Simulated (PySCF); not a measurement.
# B₃H₆NO: NMR shifts at several levels of theory

How much do the NMR shifts of B₃H₆NO (`BNBOB`) depend on the level of theory, and what does each level cost?

Computed with PySCF 2.14.0, with density-fitted response routines of our own, on a single molecule in the gas phase. Atoms count from 0, in the outputs and in this text.

## 1. The starting structure

11 atoms, charge 0, multiplicity 1; geometry from: GFN2-xTB. The atoms were then displaced at random by about 0.01 Å, so the start is not that level's minimum.

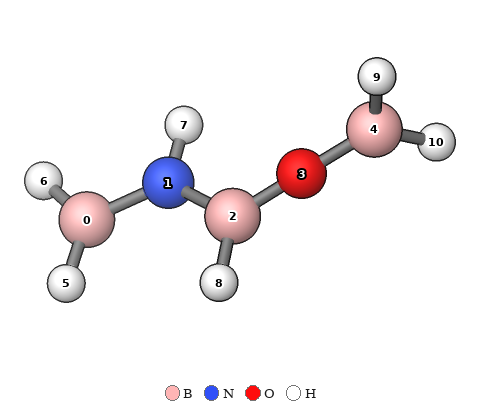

The starting geometry (boron pink, nitrogen blue, oxygen red, hydrogen white), atoms numbered.

## 2. Optimising the geometry at PBE0-D3(BJ)/def2-SVP

What the job is given:

```
{"job": {"xc": "PBE0", "basis": "def2-SVP", "d3": "d3bj", "grid": 1, "shake": 0.01, "kind": "geom"}, "charge": 0, "multiplicity": 1}
B      2.361660     0.072330     0.701380
N      0.960450     0.295900     0.548160
B     -0.052800    -0.611800     0.049220
O     -1.253270    -0.225400    -0.007190
B     -2.520000     0.170780    -0.066740
H      2.790640    -0.930540     0.388630
H      3.016490     0.961810     1.122180
H      0.617210     1.210130     0.817670
H      0.275260    -1.683410    -0.267250
H     -2.919950     0.706300    -1.023770
H     -3.237580     0.008070     0.881730
```

On the command line:

```sh
OMP_NUM_THREADS=1 python probes_run.py task.json out
```

This one command runs all jobs of the session in turn.

Output:

```text
step   0  E = -207.84763523  max force = 0.088150
step   1  E = -207.85902190  max force = 0.021287
step   2  E = -207.85972912  max force = 0.011802
step   3  E = -207.85995045  max force = 0.002270
step   4  E = -207.85997160  max force = 0.002760
step   5  E = -207.86000596  max force = 0.001593
step   6  E = -207.86002729  max force = 0.000776
step   7  E = -207.86003586  max force = 0.000538
step   8  E = -207.86003872  max force = 0.000594
step   9  E = -207.86004174  max force = 0.000394
optimisation converged
```

Wall time 29 s (1 thread of Arm Neoverse V2, shared host); peak memory 0.4 GiB.

Relaxation path:

```
step  energy from step 0 (eV)  largest force component (eV/Å)
   0                   0.0000                          4.5329
   1                  -0.3098                          1.0946
   2                  -0.3291                          0.6069
   3                  -0.3351                          0.1167
   4                  -0.3357                          0.1419
   5                  -0.3366                          0.0819
   6                  -0.3372                          0.0399
   7                  -0.3374                          0.0277
   8                  -0.3375                          0.0305
   9                  -0.3376                          0.0203
```

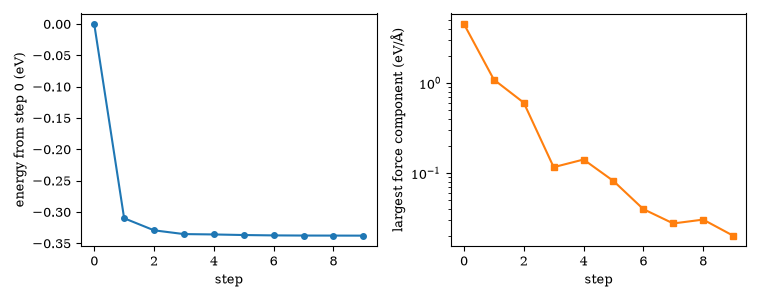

Energy and force, step by step.

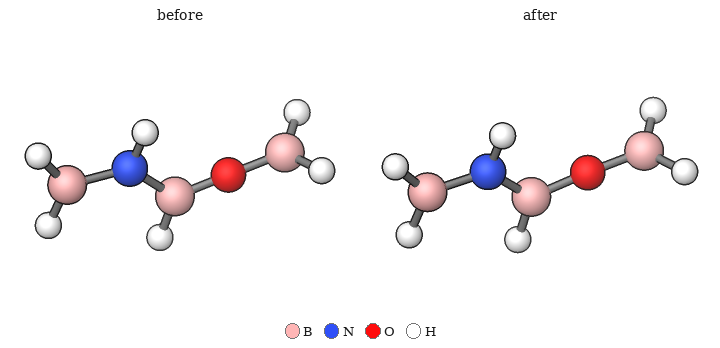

The geometry before (left) and after (right).

Close pairs (by a distance rule), those that changed most:

```
  bond  before (Å)  after (Å)  change (Å)
 B2–O3       1.262      1.347      +0.084
 B0–H5       1.135      1.207      +0.073
 B4–H9       1.167      1.211      +0.044
 B2–H8       1.165      1.205      +0.041
 B0–H6       1.182      1.209      +0.027
 N1–B2       1.449      1.431      -0.018
 B0–N1       1.427      1.411      -0.016
B4–H10       1.200      1.212      +0.011
```

The end geometry stands in the next job.

```
                         at the end point                 value
  point group (found at 0.08 Å tolerance)                    Cs
rotational constants (GHz, main isotopes)  31.398, 2.288, 2.174
                        dipole moment (D)                  1.09
```

## 3. Nuclear shieldings: HF/pcSseg-2

What the job is given:

```
{"job": {"kind": "nmr", "xc": "HF", "basis": "pcSseg-2", "pop": false}, "charge": 0, "multiplicity": 1}
B      2.381384     0.108297     0.569341
N      0.995788     0.367326     0.508295
B     -0.013405    -0.561166     0.097999
O     -1.305065    -0.180423     0.090939
B     -2.603296     0.120784     0.066350
H      2.786885    -0.983258     0.250148
H      3.132275     0.980565     0.939221
H      0.674377     1.292237     0.781610
H      0.280785    -1.679212    -0.242352
H     -3.076004     0.589978    -0.945529
H     -3.266656    -0.072889     1.061468
```

Method: GIAO HF/pcSseg-2 NMR shielding, non-relativistic, gas phase.

Output:

```text
final grid: 88056 points
cycle   1  E = -206.9973629023  dE =  6.475e-01  |g| = 5.522e-01  |ddm| = 2.186e+00
cycle   2  E = -207.0672256821  dE = -6.986e-02  |g| = 2.854e-01  |ddm| = 4.722e-01
cycle   3  E = -207.0815249894  dE = -1.430e-02  |g| = 7.425e-02  |ddm| = 1.962e-01
cycle   4  E = -207.0830391749  dE = -1.514e-03  |g| = 8.443e-03  |ddm| = 1.297e-01
cycle   5  E = -207.0830668063  dE = -2.763e-05  |g| = 3.278e-03  |ddm| = 1.586e-02
cycle   6  E = -207.0830694738  dE = -2.667e-06  |g| = 7.393e-04  |ddm| = 3.914e-03
cycle   7  E = -207.0830697002  dE = -2.264e-07  |g| = 1.378e-04  |ddm| = 1.951e-03
cycle   8  E = -207.0830697101  dE = -9.882e-09  |g| = 4.268e-05  |ddm| = 3.182e-04
cycle   9  E = -207.0830697111  dE = -1.051e-09  |g| = 1.318e-05  |ddm| = 7.326e-05
cycle  10  E = -207.0830697112  dE = -1.373e-10  |g| = 3.514e-06  |ddm| = 2.188e-05
converged SCF energy = -207.0830697112

GIAO shielding tensors (ppm)
atom      isotropic    diamagn.    paramagn.     s11        s22        s33       span
  0 B       65.815     189.911    -124.097     36.056     36.512    124.877     88.821
  1 N      118.503     324.569    -206.066      0.263    122.909    232.336    232.072
  2 B       83.744     192.270    -108.526     62.397     84.931    103.904     41.507
  3 O      107.849     422.437    -314.589      1.353     93.881    228.313    226.960
  4 B       71.918     191.306    -119.388     30.269     72.405    113.082     82.813
  5 H       26.548      29.000      -2.452     24.802     26.556     28.286      3.483
  6 H       26.664      28.547      -1.884     25.361     26.526     28.104      2.743
  7 H       26.424      34.253      -7.829     22.631     26.969     29.673      7.043
  8 H       27.099      28.703      -1.603     24.599     27.283     29.416      4.817
  9 H       26.698      29.518      -2.820     25.688     26.452     27.953      2.265
 10 H       26.701      28.542      -1.841     25.685     26.448     27.972      2.287
```

It took 13 s on 1 thread of Arm Neoverse V2, shared host; peak memory 1.1 GiB.

The references, computed at this level on geometries of the same kind, shield at (ppm): 1H TMS 31.68, 15N NH3 260.7, 17O H2O 326.3, 11B BF3·OEt2 114.5. Their shielding less the atom's gives the shift. The references are single molecules in the gas phase, so shifts against H2O, NH3, PH3, H3PO4 or CFCl3 are not on the usual liquid scales and can be off by tens of ppm. Atoms listed in one row are averaged.

```
  atoms                           environment  σ (ppm)  δ (ppm)
     H7  hydrogen on a nitrogen bonded to 2 B    26.42     5.26
 H5, H6       hydrogen on a boron bonded to N    26.61     5.08
H9, H10       hydrogen on a boron bonded to O    26.70     4.98
     H8    hydrogen on a boron bonded to N, O    27.10     4.58
     B0                boron bonded to N, 2 H     65.8     48.7
     B4                boron bonded to O, 2 H     71.9     42.6
     B2               boron bonded to N, O, H     83.7     30.8
     N1             nitrogen bonded to 2 B, H    118.5    142.2
     O3                  oxygen bonded to 2 B    107.8    218.5
```

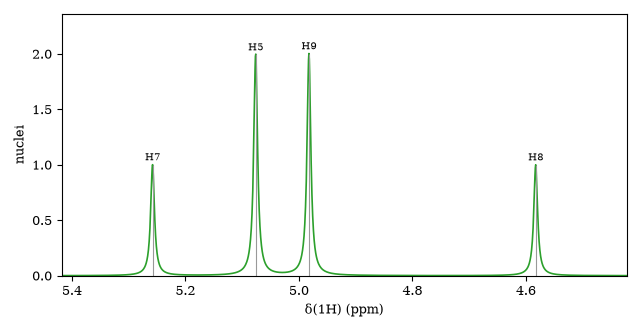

1H lines at the computed shifts, without couplings. Lines are broadened to a width of 0.01 ppm (Lorentzian).

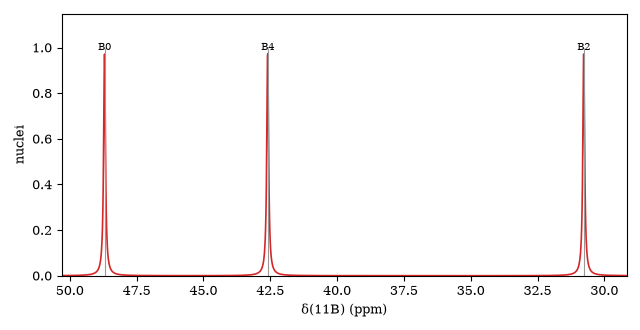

11B lines at the computed shifts, without couplings. Lines are broadened to a width of 0.08 ppm (Lorentzian).

## 4. Shielding tensors: LDA/pcSseg-2

Same as in step 3 but for these lines:

```diff
@@ -1,2 +1,2 @@
-{"job": {"kind": "nmr", "xc": "HF", "basis": "pcSseg-2", "pop": false}, "charge": 0, "multiplicity": 1}
+{"job": {"kind": "nmr", "xc": "LDA", "basis": "pcSseg-2", "pop": false}, "charge": 0, "multiplicity": 1}
 B      2.381384     0.108297     0.569341
```

Method: GIAO LDA/pcSseg-2 NMR shielding, non-relativistic, gas phase.

Output:

```text
coarse grid: 9128 points
cycle   1  E = -206.3469221832  dE =  2.826e-01  |g| = 7.926e-01  |ddm| = 2.920e+00
cycle   2  E = -205.7472941364  dE =  5.996e-01  |g| = 1.877e+00  |ddm| = 1.170e+00
cycle   3  E = -206.4501387558  dE = -7.028e-01  |g| = 2.802e-01  |ddm| = 8.923e-01
cycle   4  E = -206.4664910065  dE = -1.635e-02  |g| = 1.126e-01  |ddm| = 2.397e-01
cycle   5  E = -206.4685689575  dE = -2.078e-03  |g| = 5.372e-02  |ddm| = 8.041e-02
cycle   6  E = -206.4692115656  dE = -6.426e-04  |g| = 1.255e-02  |ddm| = 3.759e-02
cycle   7  E = -206.4692482837  dE = -3.672e-05  |g| = 3.135e-03  |ddm| = 1.399e-02
cycle   8  E = -206.4692511142  dE = -2.830e-06  |g| = 5.790e-04  |ddm| = 3.716e-03
final grid: 88056 points
cycle   9  E = -206.4733968380  dE = -1.158e-04  |g| = 6.351e-03  |ddm| = 5.642e-02
cycle  10  E = -206.4733696883  dE =  2.715e-05  |g| = 1.308e-02  |ddm| = 8.498e-03
cycle  11  E = -206.4734044472  dE = -3.476e-05  |g| = 9.482e-04  |ddm| = 5.962e-03
cycle  12  E = -206.4734045842  dE = -1.371e-07  |g| = 5.810e-04  |ddm| = 9.436e-04
cycle  13  E = -206.4734046507  dE = -6.643e-08  |g| = 1.553e-04  |ddm| = 3.203e-04
cycle  14  E = -206.4734046558  dE = -5.084e-09  |g| = 2.567e-05  |ddm| = 1.101e-04
cycle  15  E = -206.4734046559  dE = -1.661e-10  |g| = 7.043e-06  |ddm| = 3.099e-05
converged SCF energy = -206.4734046559

GIAO shielding tensors (ppm)
atom      isotropic    diamagn.    paramagn.     s11        s22        s33       span
  0 B       36.393     191.932    -155.538    -12.816      7.392    114.604    127.420
  1 N       73.175     320.475    -247.300    -61.847     69.766    211.607    273.454
  2 B       61.652     196.513    -134.861     38.274     58.055     88.627     50.354
  3 O       -3.497     405.848    -409.345   -145.913    -10.004    145.427    291.341
  4 B       42.684     194.841    -152.157    -15.865     44.526     99.391    115.256
  5 H       24.959      28.705      -3.746     22.171     25.971     26.735      4.563
  6 H       25.046      28.449      -3.404     22.877     25.915     26.346      3.469
  7 H       24.289      32.511      -8.222     22.227     24.825     25.816      3.589
  8 H       25.529      29.425      -3.896     23.768     25.937     26.881      3.113
  9 H       24.941      29.248      -4.306     24.622     24.796     25.406      0.785
 10 H       24.944      28.698      -3.754     24.621     24.791     25.419      0.797
```

Wall time 27 s (1 thread of Arm Neoverse V2, shared host); peak memory 0.77 GiB.

In short: δ B0 54.6, B4 48.3, B2 29.3, N1 193.5, H7 6.48, H9 5.83 ppm (means over like atoms).

## 5. Nuclear shieldings: PBE/pcSseg-2

Same as in step 4 but for these lines:

```diff
@@ -1,2 +1,2 @@
-{"job": {"kind": "nmr", "xc": "LDA", "basis": "pcSseg-2", "pop": false}, "charge": 0, "multiplicity": 1}
+{"job": {"kind": "nmr", "xc": "PBE", "basis": "pcSseg-2", "pop": false}, "charge": 0, "multiplicity": 1}
 B      2.381384     0.108297     0.569341
```

Method: GIAO PBE/pcSseg-2 NMR shielding, non-relativistic, gas phase.

Output:

```text
coarse grid: 9128 points
cycle   1  E = -207.9299619708  dE =  2.888e-01  |g| = 7.835e-01  |ddm| = 2.191e+00
cycle   2  E = -207.3753552642  dE =  5.546e-01  |g| = 1.811e+00  |ddm| = 1.161e+00
cycle   3  E = -208.0311128543  dE = -6.558e-01  |g| = 2.692e-01  |ddm| = 8.859e-01
cycle   4  E = -208.0460634595  dE = -1.495e-02  |g| = 1.097e-01  |ddm| = 2.245e-01
cycle   5  E = -208.0481023464  dE = -2.039e-03  |g| = 4.992e-02  |ddm| = 7.512e-02
cycle   6  E = -208.0486672543  dE = -5.649e-04  |g| = 1.164e-02  |ddm| = 3.492e-02
cycle   7  E = -208.0486991976  dE = -3.194e-05  |g| = 2.739e-03  |ddm| = 1.225e-02
cycle   8  E = -208.0487013278  dE = -2.130e-06  |g| = 5.220e-04  |ddm| = 3.067e-03
final grid: 88056 points
cycle   9  E = -208.0603984079  dE = -1.476e-04  |g| = 1.301e-02  |ddm| = 7.101e-02
cycle  10  E = -208.0602788096  dE =  1.196e-04  |g| = 2.788e-02  |ddm| = 1.988e-02
cycle  11  E = -208.0604315627  dE = -1.528e-04  |g| = 2.536e-03  |ddm| = 1.228e-02
cycle  12  E = -208.0604330117  dE = -1.449e-06  |g| = 9.380e-04  |ddm| = 2.640e-03
cycle  13  E = -208.0604331757  dE = -1.640e-07  |g| = 2.406e-04  |ddm| = 5.322e-04
cycle  14  E = -208.0604331885  dE = -1.282e-08  |g| = 4.384e-05  |ddm| = 2.101e-04
cycle  15  E = -208.0604331890  dE = -4.527e-10  |g| = 1.340e-05  |ddm| = 4.995e-05
converged SCF energy = -208.0604331890

GIAO shielding tensors (ppm)
atom      isotropic    diamagn.    paramagn.     s11        s22        s33       span
  0 B       43.084     191.919    -148.835      1.189     13.635    114.430    113.241
  1 N       81.378     319.767    -238.389    -47.371     82.801    208.706    256.077
  2 B       65.564     196.658    -131.094     44.257     62.055     90.381     46.124
  3 O       14.214     402.509    -388.294   -115.237      4.205    153.675    268.912
  4 B       49.474     194.620    -145.145     -0.805     49.212    100.016    100.821
  5 H       25.593      29.169      -3.575     23.037     26.458     27.286      4.249
  6 H       25.673      28.530      -2.857     23.705     26.402     26.913      3.208
  7 H       25.011      32.947      -7.936     22.912     25.613     26.508      3.596
  8 H       26.088      29.695      -3.607     24.292     26.510     27.461      3.170
  9 H       25.550      29.461      -3.912     25.209     25.478     25.962      0.753
 10 H       25.552      28.790      -3.238     25.202     25.469     25.984      0.782
```

Run time: 32 s. Hardware: 1 thread of Arm Neoverse V2, shared host; peak memory 0.75 GiB.

In short: δ B0 49.6, B4 43.2, B2 27.1, N1 179.7, H7 6.17, H9 5.63 ppm (means over like atoms).

## 6. Nuclear shieldings: BLYP/pcSseg-2

Same as in step 5 but for these lines:

```diff
@@ -1,2 +1,2 @@
-{"job": {"kind": "nmr", "xc": "PBE", "basis": "pcSseg-2", "pop": false}, "charge": 0, "multiplicity": 1}
+{"job": {"kind": "nmr", "xc": "BLYP", "basis": "pcSseg-2", "pop": false}, "charge": 0, "multiplicity": 1}
 B      2.381384     0.108297     0.569341
```

Level: GIAO BLYP/pcSseg-2 NMR shielding, non-relativistic, gas phase.

Output:

```text
coarse grid: 9128 points
cycle   1  E = -208.1224060643  dE =  2.948e-01  |g| = 8.722e-01  |ddm| = 2.140e+00
cycle   2  E = -207.3851008173  dE =  7.373e-01  |g| = 2.054e+00  |ddm| = 1.284e+00
cycle   3  E = -208.2421215530  dE = -8.570e-01  |g| = 3.038e-01  |ddm| = 1.011e+00
cycle   4  E = -208.2601805551  dE = -1.806e-02  |g| = 1.406e-01  |ddm| = 2.582e-01
cycle   5  E = -208.2635883527  dE = -3.408e-03  |g| = 5.973e-02  |ddm| = 9.219e-02
cycle   6  E = -208.2644005723  dE = -8.122e-04  |g| = 1.430e-02  |ddm| = 4.309e-02
cycle   7  E = -208.2644501193  dE = -4.955e-05  |g| = 3.027e-03  |ddm| = 1.492e-02
cycle   8  E = -208.2644527079  dE = -2.589e-06  |g| = 6.082e-04  |ddm| = 3.546e-03
final grid: 88056 points
cycle   9  E = -208.2799615567  dE = -1.369e-04  |g| = 8.573e-03  |ddm| = 6.013e-02
cycle  10  E = -208.2799111893  dE =  5.037e-05  |g| = 1.755e-02  |ddm| = 1.193e-02
cycle  11  E = -208.2799764094  dE = -6.522e-05  |g| = 1.029e-03  |ddm| = 8.092e-03
cycle  12  E = -208.2799766335  dE = -2.241e-07  |g| = 5.187e-04  |ddm| = 1.239e-03
cycle  13  E = -208.2799766802  dE = -4.666e-08  |g| = 2.368e-04  |ddm| = 3.277e-04
cycle  14  E = -208.2799766900  dE = -9.837e-09  |g| = 4.727e-05  |ddm| = 1.544e-04
cycle  15  E = -208.2799766905  dE = -5.069e-10  |g| = 1.418e-05  |ddm| = 4.628e-05
converged SCF energy = -208.2799766905

GIAO shielding tensors (ppm)
atom      isotropic    diamagn.    paramagn.     s11        s22        s33       span
  0 B       42.080     189.948    -147.869      2.383     12.426    111.430    109.047
  1 N       77.929     317.900    -239.972    -51.079     82.199    202.665    253.744
  2 B       63.981     193.954    -129.973     42.716     60.802     88.425     45.709
  3 O       15.190     400.604    -385.413   -112.656      3.641    154.584    267.240
  4 B       48.747     192.283    -143.537      0.177     48.177     97.887     97.710
  5 H       25.945      29.266      -3.321     23.440     26.721     27.674      4.234
  6 H       26.031      28.838      -2.806     24.104     26.678     27.312      3.208
  7 H       25.357      32.981      -7.623     23.334     25.952     26.786      3.452
  8 H       26.386      29.997      -3.611     24.577     26.859     27.721      3.144
  9 H       25.873      29.563      -3.690     25.467     25.768     26.385      0.917
 10 H       25.875      29.035      -3.159     25.461     25.757     26.408      0.947
```

Run time: 32 s. Hardware: 1 thread of Arm Neoverse V2, shared host; peak memory 0.75 GiB.

Key values: δ B0 49.0, B4 42.4, B2 27.1, N1 179.6, H7 6.02, H9 5.50 ppm (means over like atoms).

## 7. Shielding tensors: BP86/pcSseg-2

Same as in step 6 but for these lines:

```diff
@@ -1,2 +1,2 @@
-{"job": {"kind": "nmr", "xc": "BLYP", "basis": "pcSseg-2", "pop": false}, "charge": 0, "multiplicity": 1}
+{"job": {"kind": "nmr", "xc": "BP86", "basis": "pcSseg-2", "pop": false}, "charge": 0, "multiplicity": 1}
 B      2.381384     0.108297     0.569341
```

Level: GIAO BP86/pcSseg-2 NMR shielding, non-relativistic, gas phase.

Output:

```text
coarse grid: 9128 points
cycle   1  E = -208.2020218017  dE =  2.926e-01  |g| = 7.993e-01  |ddm| = 2.150e+00
cycle   2  E = -207.6356942088  dE =  5.663e-01  |g| = 1.834e+00  |ddm| = 1.116e+00
cycle   3  E = -208.3058812149  dE = -6.702e-01  |g| = 2.690e-01  |ddm| = 8.644e-01
cycle   4  E = -208.3206356280  dE = -1.475e-02  |g| = 1.131e-01  |ddm| = 2.198e-01
cycle   5  E = -208.3228426618  dE = -2.207e-03  |g| = 4.870e-02  |ddm| = 7.667e-02
cycle   6  E = -208.3233803277  dE = -5.377e-04  |g| = 1.182e-02  |ddm| = 3.472e-02
cycle   7  E = -208.3234131643  dE = -3.284e-05  |g| = 2.773e-03  |ddm| = 1.227e-02
cycle   8  E = -208.3234152842  dE = -2.120e-06  |g| = 5.546e-04  |ddm| = 3.018e-03
final grid: 88056 points
cycle   9  E = -208.3353605696  dE = -1.422e-04  |g| = 7.417e-03  |ddm| = 6.290e-02
cycle  10  E = -208.3353270694  dE =  3.350e-05  |g| = 1.495e-02  |ddm| = 1.201e-02
cycle  11  E = -208.3353717015  dE = -4.463e-05  |g| = 1.723e-03  |ddm| = 6.898e-03
cycle  12  E = -208.3353723244  dE = -6.228e-07  |g| = 6.634e-04  |ddm| = 1.822e-03
cycle  13  E = -208.3353724007  dE = -7.630e-08  |g| = 2.412e-04  |ddm| = 3.699e-04
cycle  14  E = -208.3353724131  dE = -1.240e-08  |g| = 3.404e-05  |ddm| = 1.843e-04
cycle  15  E = -208.3353724133  dE = -2.692e-10  |g| = 1.066e-05  |ddm| = 3.715e-05
converged SCF energy = -208.3353724133

GIAO shielding tensors (ppm)
atom      isotropic    diamagn.    paramagn.     s11        s22        s33       span
  0 B       44.398     191.735    -147.338      3.590     15.145    114.459    110.869
  1 N       82.603     319.573    -236.969    -45.243     83.427    209.626    254.870
  2 B       66.384     196.360    -129.976     45.349     63.159     90.645     45.296
  3 O       18.434     402.455    -384.022   -108.266      7.868    155.699    263.965
  4 B       50.778     194.401    -143.623      1.653     50.460    100.220     98.567
  5 H       25.684      29.158      -3.474     23.170     26.509     27.373      4.203
  6 H       25.768      28.605      -2.837     23.842     26.467     26.993      3.151
  7 H       25.125      33.022      -7.897     22.982     25.739     26.655      3.672
  8 H       26.166      29.636      -3.470     24.348     26.590     27.559      3.211
  9 H       25.644      29.517      -3.873     25.278     25.581     26.072      0.795
 10 H       25.646      28.823      -3.177     25.271     25.571     26.096      0.825
```

Run time: 32 s. Hardware: 1 thread of Arm Neoverse V2, shared host; peak memory 0.75 GiB.

This run: δ B0 48.9, B4 42.6, B2 27.0, N1 176.6, H7 6.11, H9 5.59 ppm (means over like atoms).

## 8. Nuclear shieldings: OPBE/pcSseg-2

Same as in step 7 but for these lines:

```diff
@@ -1,2 +1,2 @@
-{"job": {"kind": "nmr", "xc": "BP86", "basis": "pcSseg-2", "pop": false}, "charge": 0, "multiplicity": 1}
+{"job": {"kind": "nmr", "xc": "OPBE", "basis": "pcSseg-2", "pop": false}, "charge": 0, "multiplicity": 1}
 B      2.381384     0.108297     0.569341
```

With the program's defaults for keys left out, this is: GIAO OPBE/pcSseg-2 NMR shielding, non-relativistic, gas phase.

Output:

```text
coarse grid: 9128 points
cycle   1  E = -208.1028758450  dE =  2.755e-01  |g| = 7.101e-01  |ddm| = 2.167e+00
cycle   2  E = -207.7096022018  dE =  3.933e-01  |g| = 1.543e+00  |ddm| = 1.109e+00
cycle   3  E = -208.1918906245  dE = -4.823e-01  |g| = 2.230e-01  |ddm| = 7.906e-01
cycle   4  E = -208.2026051546  dE = -1.071e-02  |g| = 8.539e-02  |ddm| = 1.906e-01
cycle   5  E = -208.2038938451  dE = -1.289e-03  |g| = 3.773e-02  |ddm| = 5.933e-02
cycle   6  E = -208.2042195507  dE = -3.257e-04  |g| = 9.219e-03  |ddm| = 2.649e-02
cycle   7  E = -208.2042386850  dE = -1.913e-05  |g| = 2.268e-03  |ddm| = 9.377e-03
cycle   8  E = -208.2042401179  dE = -1.433e-06  |g| = 4.794e-04  |ddm| = 2.633e-03
final grid: 88056 points
cycle   9  E = -208.2107286030  dE = -2.915e-04  |g| = 2.189e-02  |ddm| = 9.963e-02
cycle  10  E = -208.2104465981  dE =  2.820e-04  |g| = 4.511e-02  |ddm| = 3.660e-02
cycle  11  E = -208.2108204815  dE = -3.739e-04  |g| = 4.449e-03  |ddm| = 2.031e-02
cycle  12  E = -208.2108260233  dE = -5.542e-06  |g| = 3.863e-04  |ddm| = 5.560e-03
cycle  13  E = -208.2108260482  dE = -2.482e-08  |g| = 2.200e-04  |ddm| = 5.309e-04
cycle  14  E = -208.2108260592  dE = -1.107e-08  |g| = 8.590e-05  |ddm| = 2.101e-04
cycle  15  E = -208.2108260608  dE = -1.582e-09  |g| = 2.426e-05  |ddm| = 5.406e-05
cycle  16  E = -208.2108260610  dE = -1.391e-10  |g| = 4.955e-06  |ddm| = 1.883e-05
converged SCF energy = -208.2108260610

GIAO shielding tensors (ppm)
atom      isotropic    diamagn.    paramagn.     s11        s22        s33       span
  0 B       50.801     194.823    -144.022     11.868     22.294    118.242    106.374
  1 N       96.357     322.848    -226.491    -24.716     97.663    216.125    240.841
  2 B       71.742     199.902    -128.160     51.779     68.625     94.822     43.043
  3 O       37.221     408.013    -370.792    -81.177     27.001    165.840    247.017
  4 B       56.902     196.979    -140.077     10.935     55.979    103.793     92.858
  5 H       25.641      29.504      -3.864     23.230     26.483     27.209      3.979
  6 H       25.705      28.191      -2.486     23.841     26.415     26.859      3.018
  7 H       25.108      33.199      -8.090     22.729     25.718     26.878      4.149
  8 H       26.151      29.653      -3.502     24.314     26.487     27.653      3.339
  9 H       25.614      29.568      -3.953     25.266     25.593     25.984      0.718
 10 H       25.616      28.614      -2.998     25.260     25.582     26.007      0.748
```

Wall time 33 s (1 thread of Arm Neoverse V2, shared host); peak memory 0.75 GiB.

This run: δ B0 46.9, B4 40.8, B2 26.0, N1 166.5, H7 6.09, H9 5.58 ppm (means over like atoms).

[end of part 1 of 2]
